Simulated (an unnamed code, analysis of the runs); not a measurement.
# A defect in a wire: (3,3) C nanotube, Au placed on top of one C, part 4 of 5

Aim: how much does this defect scatter, and at which energies?

unnamed code; DFT PBE, plane waves, PAW; relaxation of a wire's period (the session's first sound run).

So far. Step 3 (Bands of the perfect wire): At the computed energy nearest the Fermi level there are 2 channels a spin, and the thermal average gives 1.99 G₀. Step 4 (Relaxing the junction): The largest force component on a free atom ends at 0.031 eV/Å, under the limit of 0.06. Au ends nearest to C at 2.10 Å.

**5. The open system**

This step: DFT PBE, plane waves, PAW; transmission of a junction in a wire (unnamed code).

The cell is now read as a scatterer between two semi-infinite leads, named by two sites one period apart. The scattering states in its self-consistent potential are matched to the leads' states at each energy. One point across is taken, as for a wire in vacuum.

File input.yaml:

```yaml
crystal:
  lattice:
    - [10.868, 0.0, 0.0]
    - [0.0, 10.806, 0.0]
    - [0.0, 0.0, 22.1983374737]
  atoms:
    - { symbol: C, position: [0.648270349, 0.62532147, -1.0e-10] }
    - { symbol: C, position: [0.693514287, 0.500080886, -1.0e-10] }
    - { symbol: C, position: [0.306485713, 0.499919114, 0.0555555559] }
    - { symbol: C, position: [0.351729651, 0.37467853, 0.0555555559] }
    - { symbol: C, position: [0.466301161, 0.691757203, 0.0555555559] }
    - { symbol: C, position: [0.596808737, 0.668744024, 0.0555555559] }
    - { symbol: C, position: [0.596793604, 0.331410617, 0.0555555559] }
    - { symbol: C, position: [0.681870799, 0.433551834, 0.0555555559] }
    - { symbol: C, position: [0.318129201, 0.566448166, -1.0e-10] }
    - { symbol: C, position: [0.403206396, 0.668589383, -1.0e-10] }
    - { symbol: C, position: [0.403191263, 0.331255976, -1.0e-10] }
    - { symbol: C, position: [0.533698839, 0.308242797, -1.0e-10] }
    - { symbol: C, position: [0.648270349, 0.62532147, 0.1111111109] }
    - { symbol: C, position: [0.693514287, 0.500080886, 0.1111111109] }
    - { symbol: C, position: [0.306485713, 0.499919114, 0.1666666669] }
    - { symbol: C, position: [0.351729651, 0.37467853, 0.1666666669] }
    - { symbol: C, position: [0.466301161, 0.691757203, 0.1666666669] }
    - { symbol: C, position: [0.596808737, 0.668744024, 0.1666666669] }
    - { symbol: C, position: [0.596793604, 0.331410617, 0.1666666669] }
    - { symbol: C, position: [0.681870799, 0.433551834, 0.1666666669] }
    - { symbol: C, position: [0.318129201, 0.566448166, 0.1111111109] }
    - { symbol: C, position: [0.403206396, 0.668589383, 0.1111111109] }
    - { symbol: C, position: [0.403191263, 0.331255976, 0.1111111109] }
    - { symbol: C, position: [0.533698839, 0.308242797, 0.1111111109] }
    - { symbol: C, position: [0.648270349, 0.62532147, 0.2222222219] }
    - { symbol: C, position: [0.693514287, 0.500080886, 0.2222222219] }
    - { symbol: C, position: [0.306485713, 0.499919114, 0.2777777779] }
    - { symbol: C, position: [0.351729651, 0.37467853, 0.2777777779] }
    - { symbol: C, position: [0.466301161, 0.691757203, 0.2777777779] }
    - { symbol: C, position: [0.596808737, 0.668744024, 0.2777777779] }
[... 73 atom lines left out ...]
    - { symbol: C, position: [0.681870799, 0.433551834, 0.9444444444] }
    - { symbol: C, position: [0.318129201, 0.566448166, 0.8888888889] }
    - { symbol: C, position: [0.403206396, 0.668589383, 0.8888888889] }
    - { symbol: C, position: [0.403191263, 0.331255976, 0.8888888889] }
    - { symbol: C, position: [0.533698839, 0.308242797, 0.8888888889] }
    - { symbol: Au, position: [0.541119202, 0.0903922149, 0.4444581371] }
kpoints:
  mp_grid: { grid: [1, 1, 4] }
scf:
  occupations: { method: fermi_dirac, width: 0.05 }
hamiltonian:
  xc: pbe
output:
  transmission:
    e_range: [-1.26, 1.26]
    de: 0.035
    kmesh: [1, 1]
    reduced_basis: true
    leads: [[96, 0]]
  dos: { projected: true, e_range: [-4, 3] }
  write_potential: true
  write_density: true
  volumetric_format: npy
  elf: true
basis:
  ecutwfc: "350 eV"
```

Started as:

```
> dft run input.yaml --threads 4 --pin off --max-ram 16384MiB --backend cpu --events-out ev --progress --plain --runs-dir out
```

Numbers of over 12 decimals in the logs are rounded to 6 here.

Log:

```text
[...]
Crystal: 109 atoms, lattice volume = 2606.964 Å³
Basis set: ecut = 350 eV, 38787 PW (Γ)
Bands: 335, of which v1, the nominal top of the filled ones, is band 226 counted from 1 (225 counted from 0)
Symmetry: 1 space group operations
[...]
k-points: 3 of 4 (time reversal used)
[...]
SCF iter   1: F=—  HF=-40194.556053 eV  |F-HF|=—  |Δ(HF+E_count)|=         —  Δρ=6.68e-3  dr2=1.98e0  ethr=1.77e-3  ⟨swp⟩=8.7  Hψ=5552  notcnv=0  defer=225
[...]
SCF iter  10: F=-40194.365818 eV  HF=-40194.365818 eV  |F-HF|=7.50e-9  |Δ(HF+E_count)|=   1.64e-7  Δρ=1.53e-6  dr2=6.87e-8  ethr=2.22e-11  ⟨swp⟩=24.7  Hψ=7291  notcnv=0
SCF 1 converged in 10 iterations: F = -40194.365818 eV  dr2 = 6.87e-8
[...]
transmission: 4 of 37 steps passed
transmission: 8 of 37 steps passed
[...]
transmission: 37 of 37 steps passed
WARN: The output density's exchange-correlation potential varies sharply where the density is thin. Do not read a vacuum level from v_tot or v_xc, or from such a field of the output density. On a cell that repeats whose density bears no net charge and no dipole along the vacuum's axis use v_es (v_loc + v_h of the components); under efield.dipole_correction with no amplitude use v_es + v_field, which holds any externa [...]
SCF converged after 10 iterations
Free energy (F): -40194.365818 eV
[...]
Internal energy: -40194.285373 eV  (E = F + TS)
E sigma→0 (E₀):  -40194.325595 eV
Entropy (-TS):   -0.080445 eV (-0.738 meV/atom)
Fermi energy:    0.080193 eV
[...]
--- Band table (eV) ---
  k-point 0: bands = [... 222 lower, -0.5080, -0.4460, -0.4393, -0.0044, 0.6217, 0.6442, 0.7943, 0.8271, ... 105 higher]
  k-point 1: bands = [... 222 lower, -0.7153, -0.3715, -0.1288, 0.0474, 0.3737, 0.5891, 0.8979, 0.9228, ... 105 higher]
  k-point 2: bands = [... 222 lower, -0.8348, -0.3161, 0.0517, 0.1523, 0.2501, 0.3929, 1.0551, 1.0684, ... 105 higher]
--- Transmission ---
  basis      : 861 plane waves across, 37 finite elements along
  points     : 1, standing for a mesh of 1 x 1
  unconverged: the k-mesh may be too coarse, since an axis without vacuum has one point: set a kmesh with more there, and mesh_tolerance
[...]
crystal 0  : C12, at the sites [96, 0], period 2.4665 Å, over 14.80 Å; its Hamiltonian steps by up to 16.4 meV
[...]
filled         : 15.2 meV under the level at which it is neutral
    channels       : 2.000000e0 a spin
[...]
junction   : crystal 0 to crystal 0, -0.09 to 19.65 Å
    transmission   : 1.234588e0 a spin
    conductance    : 8.2390e13 S/m² at 300 K (8.1874e13 on every other energy)
    error estimate : 0.6 % from the energy spacing and 0.0 % from band edges of the leads and from resonances (wavevectors taken as independent; lower de), 5.3 % from the steps of its leads' Hamiltonians or their offsets (lay more layers), 2.6 % from the distance to neutral
    resistance     : 4.5587e-3 Ω µm² beyond half of each lead's own
```

The job ended after 27 min (4 threads of Arm Neoverse V1, shared host; peak memory 7.4 GiB; 1.8 h of CPU time).

This step gave:

```yaml
energy_at_zero_smearing: -40194.3256 eV
transmission_at_the_energy_nearest_the_fermi_level_one_spin: 1.235
step_of_the_lead_s_hamiltonian: 16.4 meV
conductance_of_the_junction: 1.249 G₀
```

Table of transmission, one spin by energy, zero at the Fermi level:

```csv
energy (eV),"transmission, one spin"
-1.190,1.70
-1.085,1.70
-1.015,1.68
-0.910,1.64
-0.805,1.58
-0.700,1.51
-0.595,1.40
-0.490,1.28
-0.385,1.14
-0.315,1.06
-0.210,0.998
-0.105,1.06
0.000,1.23
0.105,1.46
0.210,1.63
0.315,1.76
0.385,1.82
0.490,1.88
0.595,1.93
0.700,1.96
0.805,4.35
0.910,4.98
0.945,5.09
1.015,5.13
1.085,5.51
1.120,5.54
1.190,4.69
```

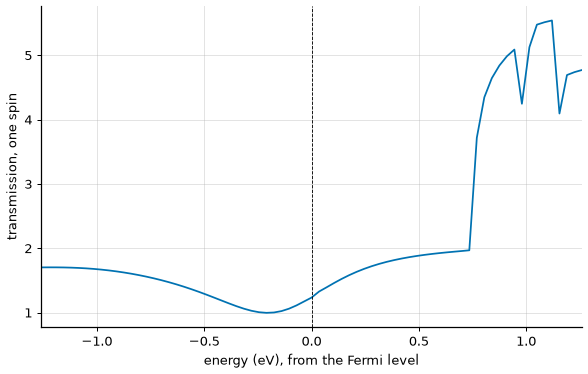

Transmission, one spin against energy.

The open channels of the lead, one spin by energy, zero at the Fermi level:

```
energy (eV)  open channels of the lead, one spin
     -1.190                                    2
     -1.085                                    2
     -1.015                                    2
     -0.910                                    2
     -0.805                                    2
     -0.700                                    2
     -0.595                                    2
     -0.490                                    2
     -0.385                                    2
     -0.315                                    2
     -0.210                                    2
     -0.105                                    2
      0.000                                    2
      0.105                                    2
      0.210                                    2
      0.315                                    2
      0.385                                    2
      0.490                                    2
      0.595                                    2
      0.700                                    2
      0.805                                    6
      0.910                                    6
      1.015                                    6
      1.085                                    6
      1.190                                    5
```

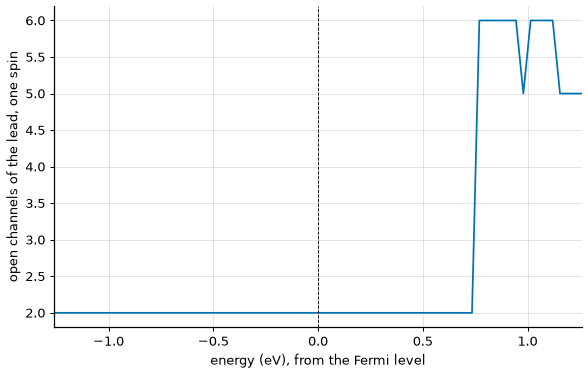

Open channels of the lead, one spin, plotted against energy.

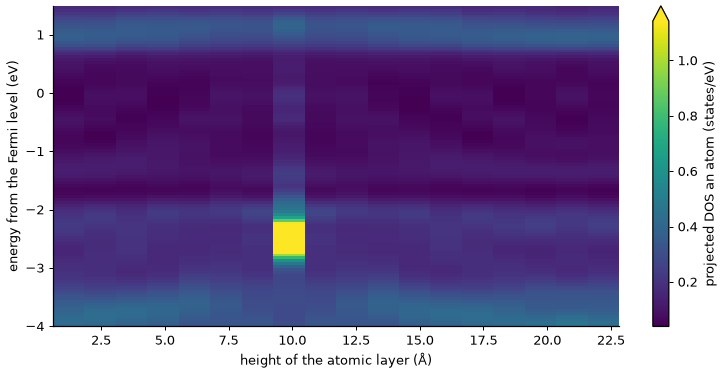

Projected DOS an atom over height of the atomic layer and energy from the Fermi level.  broadened by a Gaussian of 0.15 eV, since few k-points sample the long cell.

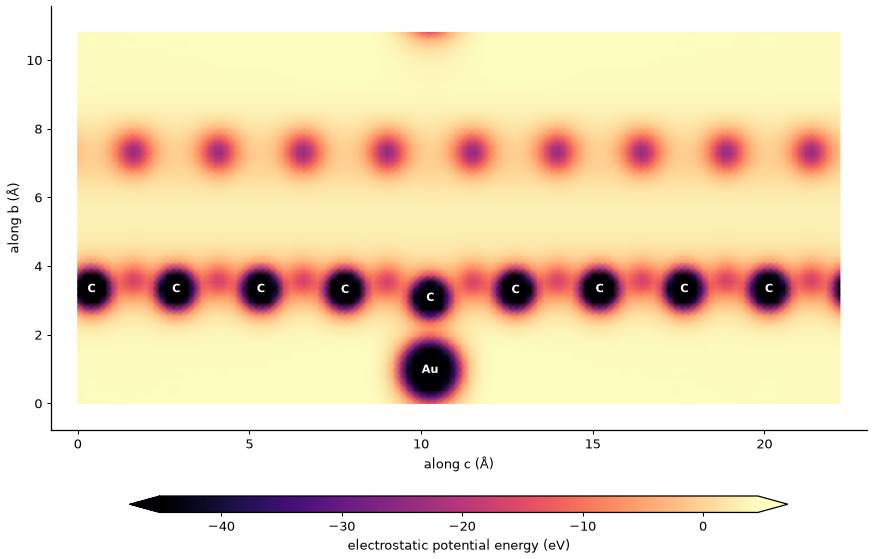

Electrostatic potential energy in the cb plane at fractional x = 0.534, with atoms of C and Au within 0.2 Å of it. With pseudopotentials it is smooth inside the atoms' cores, unlike the true potential.

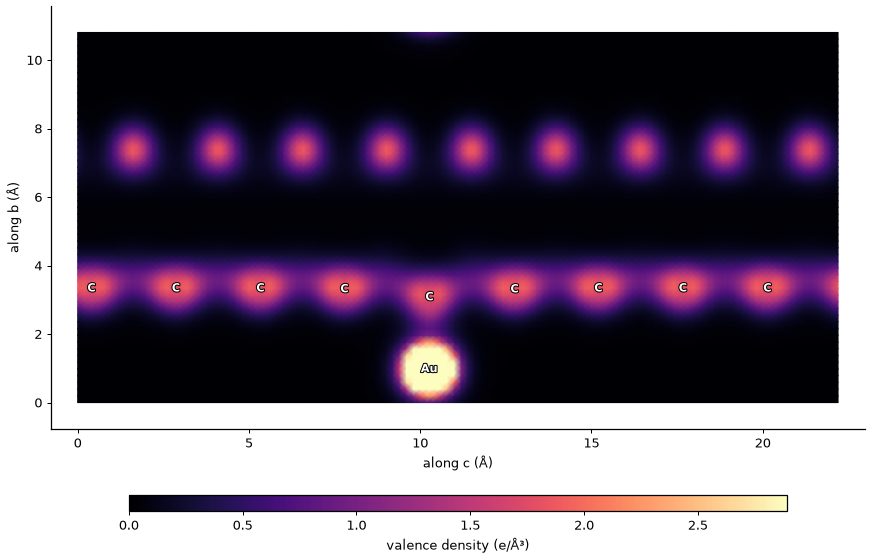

Valence density in the cb plane at fractional x = 0.534, with atoms of C and Au within 0.2 Å of it. It is the smooth field of the valence electrons, not physical close to the nuclei.

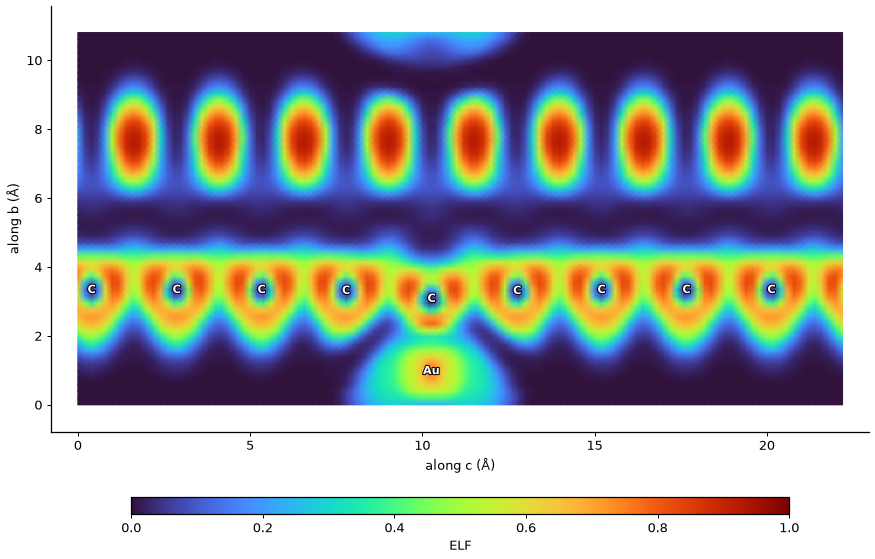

ELF in the cb plane at fractional x = 0.534, with atoms of C and Au within 0.2 Å of it. It is the smooth field of the valence electrons, not physical close to the nuclei.

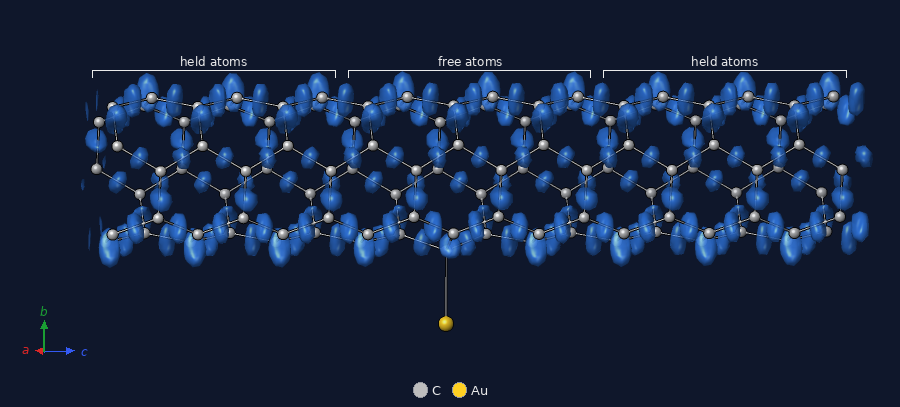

Surface of ELF = 0.85.

By hand: the program gives 8.2390 × 10^13 S/m² over the cell's cross-section of 117.44 Å² = 1.174 × 10^-18 m², so one cell conducts 9.676 × 10^-5 S. Divided by G0 = 2e²/h = 7.748 × 10^-5 S this is 1.25 G0, a resistance of 10.3 kΩ.

The conductance is 1.25 G₀, with 2 channels a spin open in the lead. The lead's Hamiltonian steps by 16.4 meV, which the program lets pass, though it counts in the error estimate. The largest term of the program's error estimate is 5 %, from the steps of its leads' Hamiltonians or their offsets.

**6. Landauer integrals**

This step: Landauer integrals over the computed T(E), interpolated linearly between its energies (analysis of the runs above).

Conductance and thermopower are moments of T(E) over the thermal window; sliding the window along E stands for a gate that leaves T(E) rigid.

This step gave:

```yaml
conductance_at_300_k_interpolated_from_t_e: 1.248 G₀
thermopower_at_300_k: -11.55 μV/K
lorenz_number_over_l0: 1.004
```

T(E) held rigid; rough near sharp steps of T(E). Table of conductance at 300 K by shift of the leads' level:

```
shift of the leads' level (eV)  conductance at 300 K (G₀)
                        -0.900                       1.64
                        -0.800                       1.58
                        -0.700                       1.50
                        -0.600                       1.41
                        -0.500                       1.29
                        -0.350                       1.11
                        -0.250                       1.02
                        -0.150                       1.03
                        -0.050                       1.15
                         0.050                       1.35
                         0.150                       1.54
                         0.250                       1.68
                         0.350                       1.79
                         0.500                       1.88
                         0.600                       1.93
                         0.700                       2.20
                         0.800                       3.97
                         0.900                       4.84
```

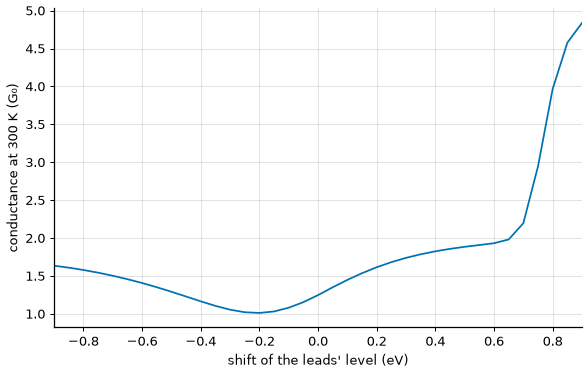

Conductance at 300 K, plotted against shift of the leads' level.

T(E) held rigid; rough near sharp steps of T(E). Thermopower at 300 K against shift of the leads' level:

```csv
shift of the leads' level (eV),thermopower at 300 K (μV/K)
-0.900,2.13
-0.800,3.06
-0.700,4.18
-0.600,5.51
-0.500,6.95
-0.350,7.30
-0.250,3.09
-0.150,-4.87
-0.050,-10.5
0.050,-10.9
0.150,-7.96
0.250,-5.39
0.350,-3.54
0.500,-1.98
0.600,-3.10
0.700,-30.2
0.800,-29.8
0.900,-4.51
```

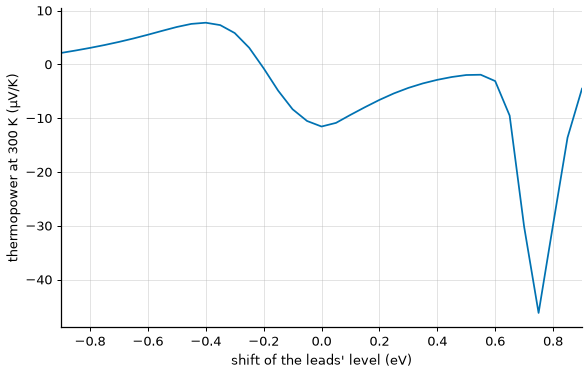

Thermopower at 300 K, plotted against shift of the leads' level.

The two levels move by half the bias each and T(E) is held rigid. Current from the zero-bias T(E) against bias:

| bias (V) | current from the zero-bias T(E) (μA) |
| --- | --- |
| 0.000 | 0 |
| 0.100 | 9.68 |
| 0.200 | 19.4 |
| 0.300 | 29.3 |
| 0.400 | 39.4 |
| 0.500 | 49.7 |
| 0.600 | 60.3 |
| 0.700 | 71.3 |
| 0.800 | 82.7 |
| 0.900 | 94.5 |
| 1.000 | 107 |
| 1.100 | 119 |
| 1.200 | 132 |
| 1.300 | 145 |
| 1.400 | 159 |
| 1.500 | 174 |
| 1.600 | 194 |
| 1.700 | 217 |
| 1.800 | 241 |
| 1.900 | 267 |

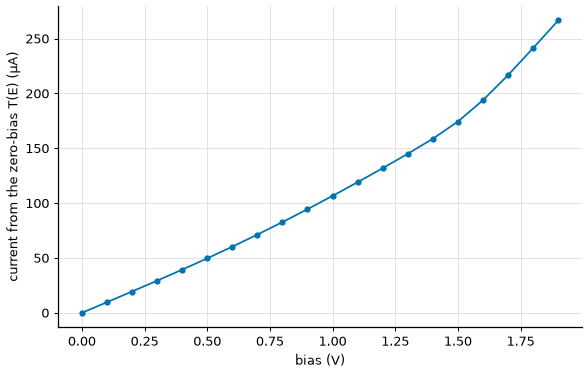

Current from the zero-bias T(E) against bias.

By hand, Mott's formula: S = −(π²k²T/3e) d ln T/dE, and π²k²T/3e = 7.33 μV/K × eV at 300 K. The computed T is 1.11 at -0.070 eV and 1.39 at +0.070 eV, so d ln T/dE ≈ 1.61 per eV and S ≈ -11.8 μV/K, against -11.5 from the integrals.

The thermopower is -11.5 μV/K. The Lorenz ratio is 1.00, where the Wiedemann-Franz law gives 1. Moving the level by up to 0.1 eV either way gives -12 to -8.3 μV/K.

(Part 4 of 5 ends here.)

[Logs are printed without paths, hosts, clocks, repeated set-up lines and the standing remarks that a program may print on its own settings, such as how far it seeks lower states.]

[Hosts, paths, dates, database ids (printed as entryN), source tags and the programs' standing remarks are cut or masked in the printed files.]
